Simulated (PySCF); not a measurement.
**CH₅BCl₂OSi: spin–spin coupling calculation**

CH₅BCl₂OSi, computed with B3LYP/def2-TZVP indirect spin-spin coupling, non-relativistic, gas phase (PySCF 2.14.0).

The geometry comes from this level: PBE0-D3(BJ)/def2-SVP.

Figures and captions count atoms from 1; the log counts them from 0 in places.

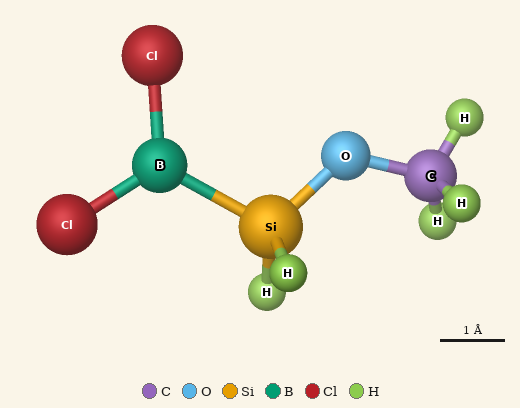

**Figure 1.** The structure as given in the input (ball-and-stick view, seen at a tilt). Bond lengths as drawn: B–Cl 1.74 to 1.75 Å, B–Si 2.01 Å, C–H 1.10 to 1.11 Å, C–O 1.40 Å, H–Si 1.50 Å and O–Si 1.67 Å.

**The input**
```
{"job": {"kind": "j", "xc": "B3LYP", "basis": "def2-TZVP"}, "charge": 0, "multiplicity": 1}
C      1.991988     0.357146    -0.315270
O      0.602741     0.384719    -0.483285
Si    -0.482944    -0.299541     0.578322
B     -2.328195    -0.100911    -0.206048
Cl    -3.680430    -0.834813     0.631505
Cl    -2.626340     0.779581    -1.678763
H      2.377878    -0.673979    -0.203772
H      2.464974     0.801153    -1.204358
H      2.314097     0.938535     0.568535
H     -0.426375     0.368688     1.921119
H     -0.167508    -1.750312     0.797144
```

The first line tells a small driver script what to run in PySCF; the rest is the geometry in Å.

Run as:
```bash
OMP_NUM_THREADS=1 python <driver script> task.json out
```

**The program's output**
```
coarse grid: 11232 points
cycle   1  E = -1351.2366456791  dE =  5.269e-01  |g| = 7.453e-01  |ddm| = 2.543e+00
cycle   2  E = -1350.9423745280  dE =  2.943e-01  |g| = 1.431e+00  |ddm| = 1.539e+00
cycle   3  E = -1351.3366212772  dE = -3.942e-01  |g| = 9.745e-02  |ddm| = 1.175e+00
cycle   4  E = -1351.3382424412  dE = -1.621e-03  |g| = 4.772e-02  |ddm| = 1.099e-01
cycle   5  E = -1351.3386539960  dE = -4.116e-04  |g| = 1.478e-02  |ddm| = 4.323e-02
cycle   6  E = -1351.3387047495  dE = -5.075e-05  |g| = 4.966e-03  |ddm| = 1.394e-02
cycle   7  E = -1351.3387114260  dE = -6.677e-06  |g| = 6.319e-04  |ddm| = 4.193e-03
final grid: 95904 points
cycle   8  E = -1351.3299603788  dE = -2.850e-05  |g| = 5.107e-03  |ddm| = 3.444e-02
cycle   9  E = -1351.3299575267  dE =  2.852e-06  |g| = 5.963e-03  |ddm| = 6.458e-03
cycle  10  E = -1351.3299648381  dE = -7.311e-06  |g| = 9.027e-04  |ddm| = 3.746e-03
cycle  11  E = -1351.3299650011  dE = -1.630e-07  |g| = 2.772e-04  |ddm| = 7.163e-04
cycle  12  E = -1351.3299650173  dE = -1.620e-08  |g| = 5.780e-05  |ddm| = 2.073e-04
cycle  13  E = -1351.3299650179  dE = -5.691e-10  |g| = 2.465e-05  |ddm| = 5.633e-05
```

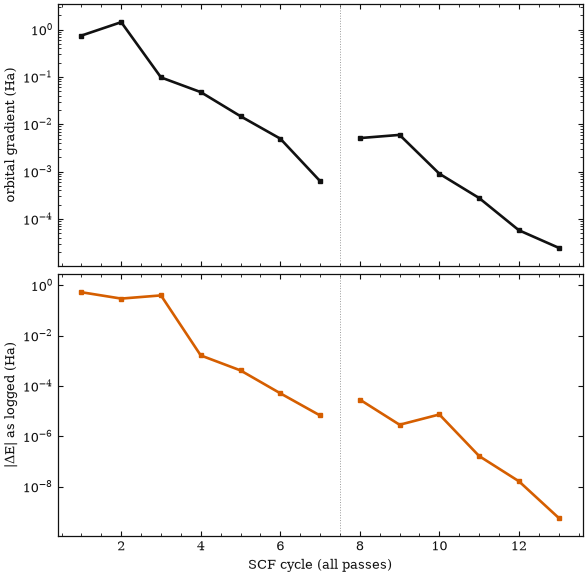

**Figure 2.** Convergence of the self-consistent field: orbital gradient and size of the energy change against the SCF cycle. The dotted line marks the change from a coarse to the final integration grid. The first 7 cycles use a coarse grid, the final grid takes over at cycle 8, and the field converges after 13 cycles in all.

```
converged SCF energy = -1351.3299650179

Indirect spin-spin couplings (Hz)
  i      j    bonds     total        FC       PSO       DSO        SD
  0 C    1 O    1     22.640    23.702    -0.942    -0.120         -
  0 C    2 Si   2      3.114     2.738     0.347     0.048    -0.019
  0 C    3 B    3      5.588     5.552     0.076    -0.069     0.030
  0 C    6 H    1    135.820   134.493     0.570     0.758         -
  0 C    7 H    1    145.435   144.206     0.508     0.721         -
  0 C    8 H    1    136.868   135.552     0.564     0.752         -
  0 C    9 H    3      0.311     0.356     0.081    -0.126         -
  0 C   10 H    3      1.067     1.094     0.057    -0.084         -
  1 O    2 Si   1    -34.011   -27.779    -6.751     0.056     0.463
  1 O    3 B    2    -13.630   -13.501    -0.061    -0.030    -0.037
  1 O    6 H    2     -2.314    -1.632    -0.799     0.116         -
  1 O    7 H    2    -11.768   -11.025    -0.819     0.077         -
  1 O    8 H    2     -2.833    -2.155    -0.793     0.115         -
  1 O    9 H    2     -3.609    -3.729    -0.030     0.150         -
  1 O   10 H    2     -2.932    -3.063    -0.017     0.148         -
  2 Si   3 B    1   -132.256  -131.374     0.425    -0.181    -1.127
  2 Si   6 H    3     -1.841    -1.946     0.048     0.053     0.004
  2 Si   7 H    3    -12.311   -12.188    -0.375     0.380    -0.127
  2 Si   8 H    3     -0.782    -0.896     0.028     0.089    -0.003
  2 Si   9 H    1   -168.380  -168.751     0.946    -0.337    -0.240
  2 Si  10 H    1   -168.918  -169.285     0.945    -0.340    -0.239
  3 B    6 H    4     -0.367    -0.334     0.159    -0.202     0.011
  3 B    7 H    4      0.512     0.547     0.172    -0.208     0.001
  3 B    8 H    4     -0.401    -0.365     0.172    -0.223     0.015
  3 B    9 H    2     13.569    13.465    -0.014     0.044     0.073
  3 B   10 H    2     12.711    12.627    -0.021     0.036     0.069
  6 H    7 H    2    -11.079   -10.793     2.062    -2.347         -
  6 H    8 H    2     -9.082    -8.843     2.017    -2.256         -
  6 H    9 H    4      0.302     0.504     0.522    -0.725         -
  6 H   10 H    4      0.680     0.357    -0.679     1.002         -
  7 H    8 H    2    -10.933   -10.640     2.078    -2.371         -
  7 H    9 H    4     -0.597    -0.261     1.088    -1.423         -
  7 H   10 H    4     -0.562    -0.264     1.027    -1.326         -
  8 H    9 H    4      0.741     0.510    -0.469     0.700         -
  8 H   10 H    4      0.340     0.521     0.542    -0.723         -
  9 H   10 H    2      6.406     7.088     0.721    -1.403         -
```

**Results in brief**

| quantity | value |
| --- | --- |
| outcome | converged |
| total energy | −1351.329965 hartree |
| HOMO | −7.96 eV |
| LUMO | −2.27 eV |
| dipole moment | 1.40 D |
| hardware | 1 CPU thread, shared host |
| wall time | 73 s |
| peak memory | 0.99 GiB |

Hardware: one thread of Arm Neoverse N1. The machine was shared with other jobs.
